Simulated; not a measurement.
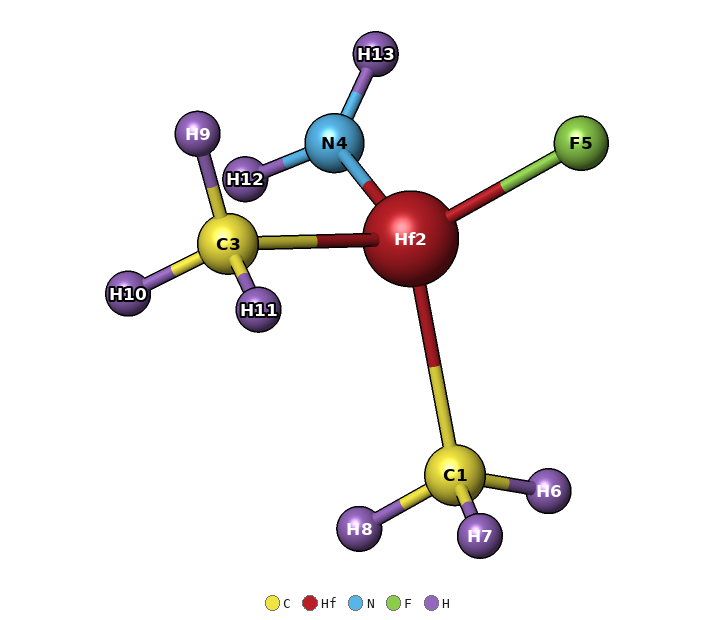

The species is neutral and a spin singlet. Harmonic vibrations computed with RKS PBE0-D4/def2-TZVP, core potentials on Hf at a stationary point of the same level.

**Minimum or transition state?**

A minimum: no imaginary frequency, and the lowest mode lies at 50 cm⁻¹.

**List the wavenumbers.**

33 modes: 50, 73, 93, 125, 132, 142, 144, 185, 432, 455, 457, 494, 498, 511, 522, 529, 640, 644, 1180, 1183, 1416, 1416, 1422, 1424, 1546, 3009, 3011, 3088, 3090, 3098, 3098, 3558, 3649 cm⁻¹.

Run time: the PBE0-D4/def2-TZVP vibrational analysis behind this (13 atoms in its input) needed 3 min of wall time on one NVIDIA H100 GPU, with 2 threads (processor not recorded). The GPU was shared, and the program was a development build.
